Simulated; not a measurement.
# Calculations on BH$_{4}$F

Part 1: Relaxation

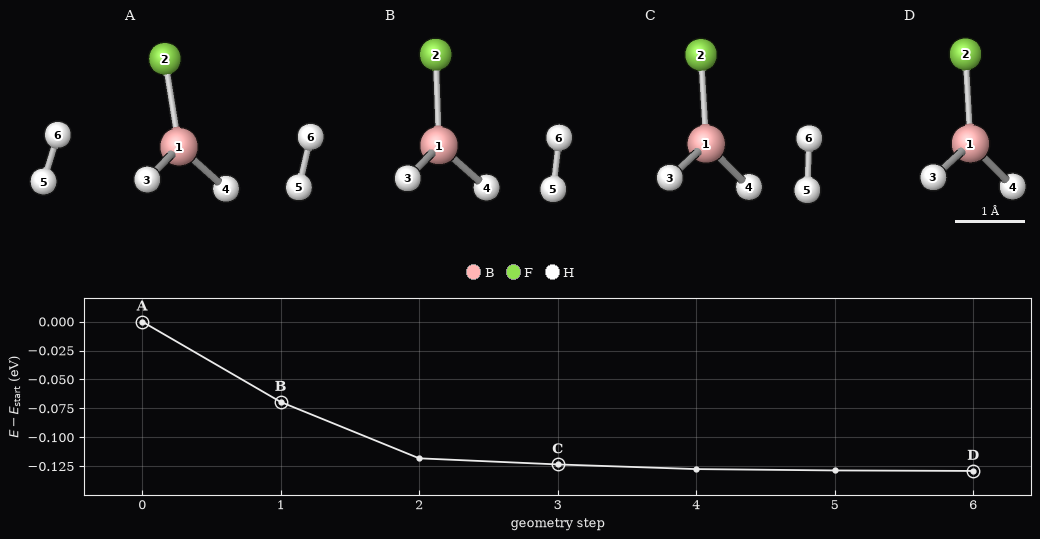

Frames of a relaxation of BH4F, marked on the history of the run. The picture is a ball-and-stick view, seen at a tilt.

The run was meant to prepare an end point of a later path (reaction) calculation, from a guessed geometry; whether the relaxed structure still is that end point isn't judged here.

Computed with an electronic-structure code, RKS PBE0-D4/def2-SVP.

The input:
```yaml
crystal:
  periodic: [false, false, false]
  atoms:
    - { symbol: B, position_ang: [-0.002869, 0.251767, 0.069369] }
    - { symbol: F, position_ang: [-0.007663, 0.558611, 1.355729] }
    - { symbol: H, position_ang: [1.063391, 0.182578, -0.494097] }
    - { symbol: H, position_ang: [-1.066188, 0.112907, -0.486195] }
    - { symbol: H, position_ang: [0.070139, -2.066409, 0.652133] }
    - { symbol: H, position_ang: [0.054591, -1.565353, 1.167261] }
basis:
  gaussian: { orbitals: def2-SVP }
hamiltonian:
  xc: pbe0
  dispersion: d4
relax:
  f_tol: 0.03
  max_steps: 50
output:
  orbitals: {}
```

Run as
```bash
dft run input.yaml --threads 1 --pin off --max-ram 2048MiB --backend cpu --events-out ev --progress --plain --runs-dir out
```

Describe the path.

The energy falls by 0.129 eV in 6 geometry steps. The largest force component goes from 1.3 to 0.0061 eV/Å. The largest move after the best rigid fit is that of H6, 0.50 Å. By element the largest moves are H 0.50 Å, F 0.36 Å, B 0.20 Å. Near-neighbour distances that change, for instance: H5–H6 0.719 → 0.761 Å, B1–F2 1.322 → 1.318 Å. From step 0 to 1: F2 moves most (0.20 Å), energy −0.069 eV. From step 1 to 3: H6 moves most (0.20 Å), energy −0.054 eV. From step 3 to 6: H6 moves most (0.17 Å), energy −0.006 eV.

```
step  E − E(0), eV  largest force component, eV/Å
   0        0.0000                         1.2582
   1       -0.0694                         0.9846
   2       -0.1181                         0.2939
   3       -0.1234                         0.2752
   4       -0.1274                         0.2384
   5       -0.1286                         0.0830
   6       -0.1290                         0.0061
```

Part 2: Relaxation

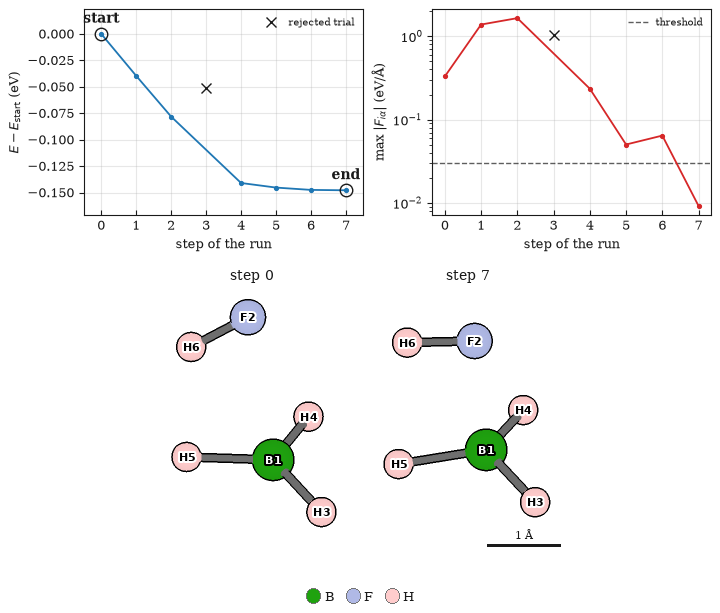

First and last geometry of a relaxation of BH₄F, with the history of the run. Style: ball-and-stick. Shown from a free direction.

The run was meant to prepare an end point of a later path (reaction) calculation, from a guessed geometry; whether the relaxed structure still is that end point isn't judged here.

Method: RKS PBE0-D4/def2-SVP. (no spin polarisation; force threshold 0.03 eV/Å; at most 50 steps)

Q: Did the run converge, and what did it change?

A: It converged. Over 6 accepted moves (7 points after the start) the energy falls by 0.148 eV. Largest force component: 0.33 eV/Å at the start, 0.0092 eV/Å at the end. The line search rejected the trial step at point 3 of the run, counted from 0. The largest move after the best rigid fit is that of F2, 0.45 Å. Largest moves by element: F 0.45 Å, B 0.18 Å, H 0.17 Å. Near-neighbour distances that change, for instance: B1–F2 2.512 → 1.897 Å, B1–H5 1.201 → 1.218 Å, F2–H6 0.925 → 0.929 Å. Among the angles between lasting bonds that change: H3–B1–H4 121.6° → 119.5°.

Part 3: Path

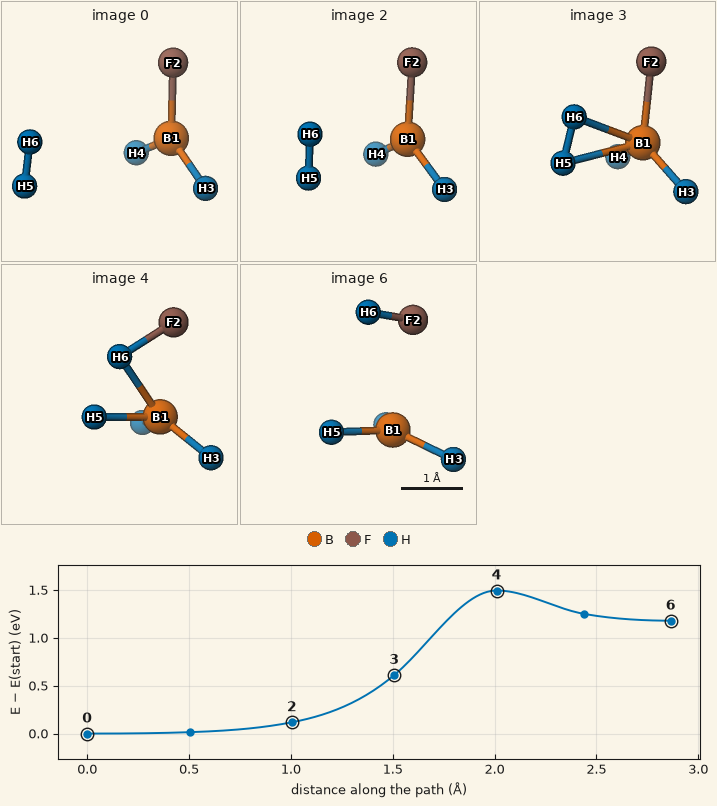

A search for the minimum-energy path of BH$_{4}$F, made up at the start of BH₂F and H2 by the nudged elastic band. Images are numbered from 0 (start) to 6 (end). A ball-and-stick model, seen at a tilt.

Method: RKS PBE0-D4/def2-SVP. Run with 5 movable images; climbing image; force threshold 0.05 eV/Å; iteration limit 60; starting path through a guess of the saddle point.

Describe the mechanism and the energy profile.

Answer. Breaking: B1–F2 (1.32 → 1.63 at the top → 1.90 Å), H5–H6 (0.76 → 1.09 at the top → 2.10 Å). Forming: B1–H5 (2.89 → 1.31 at the top → 1.22 Å), F2–H6 (2.94 → 1.13 at the top → 0.93 Å). Forward barrier 1.49 eV, backward barrier 0.32 eV, with image 4 at the top; the reaction energy is +1.18 eV. The band is converged.

Limits of the set-up: the start holds two separate molecules, 2.8 Å apart at their closest, whose relative position is a soft coordinate.

The run took 39 s on 1 thread of AMD EPYC 7R43 64-Core Processor (Zen 3), with other jobs on the host, peak memory 0.11 GiB.
